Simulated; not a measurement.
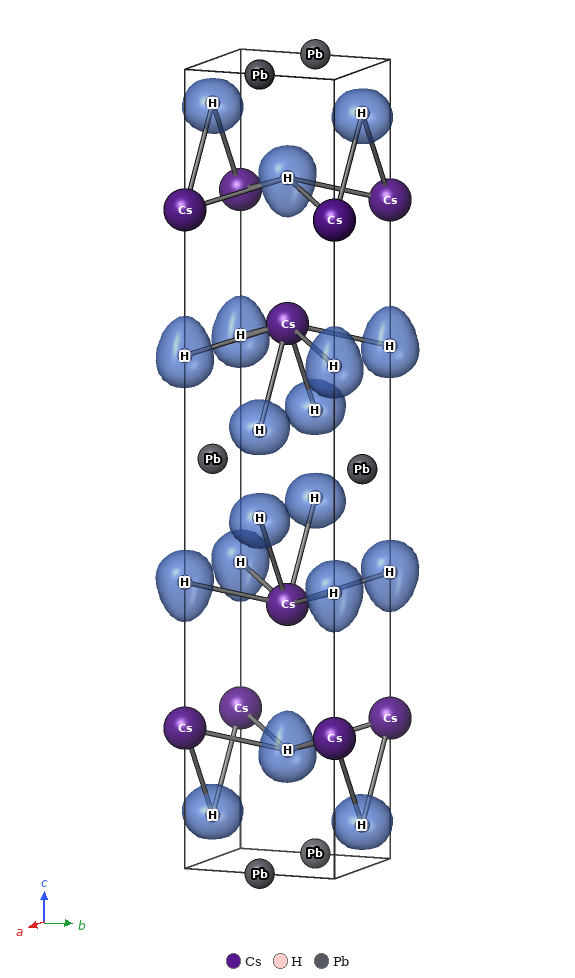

Figure 1: Cs2H4Pb. Isosurface of the ELF at 0.9 (blue), seen slightly off an axis. Core shells and regions of very low density are left out. Sticks mark near contacts.

Space group Immm; a cell that goes back to a database of computed crystals (as listed there, or changed since), not necessarily the ambient phase; started from the Mn2B4Mo-71 prototype, which need not be the ambient phase.

Computed with an electronic-structure code, DFT, PBEsol, plane waves, PAW.

Core electrons are frozen (PAW), and the valence fields are smoothed inside the atomic spheres.

Input file:

```
crystal:
  lattice:
    - [-2.16440779, 2.21203996, 9.23176788]
    - [2.16440779, -2.21203996, 9.23176788]
    - [2.16440779, 2.21203996, -9.23176788]
  atoms:
    - { symbol: Cs, position: [0.186491, 0.186491, 0.0] }
    - { symbol: Cs, position: [0.813509, 0.813509, 0.0] }
    - { symbol: H, position: [0.352264, 0.352264, 0.0] }
    - { symbol: H, position: [0.647736, 0.647736, 0.0] }
    - { symbol: H, position: [0.427806, 0.927806, 0.5] }
    - { symbol: H, position: [0.572194, 0.072194, 0.5] }
    - { symbol: Pb, position: [0.0, 0.5, 0.5] }
kpoints:
  mp_grid: { grid: [8, 8, 8] }
hamiltonian:
  xc: pbesol
scf:
  occupations: { method: fermi_dirac, width: 0.03 }
relax:
  f_tol: 0.01
  cell: {}
  max_steps: 120
output:
  write_density: true
  write_potential: true
  elf: true
  volumetric_format: npy
```

Command:

```sh
dft run input.yaml --threads 4 --pin off --max-ram 4608MiB --backend cpu --events-out ev --progress --plain --runs-dir out
```

Below, planes, directions and counts refer to the conventional cell (a = 3.42 Å, b = 4.00 Å, c = 19.87 Å, α = 90.00°, β = 90.00°, γ = 90.00°).

The fields are those of the relaxed geometry.

What do the ELF domains correspond to?

The ELF exceeds this value in eight regions around hydrogen nuclei, counted in one cell of 14 atoms. Regions shared between cells count once. Along the contacts the grid gives the following. Cs–H (2.72 Å): the ELF climbs to about 1 towards the hydrogen: a hydride-like H with a filled shell, bound largely ionically. Pb–H (2.85 Å): the ELF climbs to about 1 towards the hydrogen.

Timing: a run of the PBEsol relaxation behind this (7 atoms in its input) needed 69 s of wall time on 4 threads of Intel Xeon Platinum 8488C (Sapphire Rapids), with a peak memory of 0.87 GiB. The host was shared with other jobs. The program was a development build.
